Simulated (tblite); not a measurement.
Run report: HBr, frequency calculation

The run: frequency calculation of HBr (hydrogen bromide), SMILES Br. Method and program: GFN2-xTB harmonic vibrations, gas phase (tblite 0.8.0).

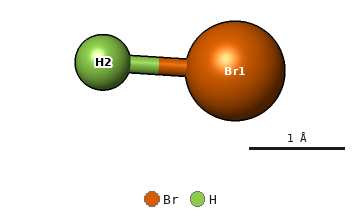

**Figure 1.** The structure as given in the input (ball-and-stick view, seen at an oblique angle; atoms are numbered from 1 in the order of the input).

### Summary

- outcome: converged
- total energy: −124.8654 eV
- zero-point energy: 3.3590 kcal/mol
- hardware: 1 CPU thread, shared host
- peak memory: 0.19 GiB

### The input
```
{"job": {"kind": "ir", "xc": "GFN2-xTB", "basis": "xTB"}, "charge": 0, "multiplicity": 1}
Br     0.703307    -0.005426    -0.006112
H     -0.697793     0.007962    -0.022185
```

The first line tells a small driver script what to run in tblite; the rest is the geometry in Å.

Launched with:
```bash
OMP_NUM_THREADS=1 python <driver script> task.json out
```

### Log
```
mode    cm-1     km/mol
  1    2349.8    453.41
ZPE 14.055  H(298)-E 22.732  G(298)-E -36.374 kJ/mol  S 198.24 J/(mol K)
```

The GFN2-xTB harmonic vibrations run behind this (2 atoms in its input) took 0.04 s on one thread of Arm Neoverse V2. The machine was shared, so the time is rough.
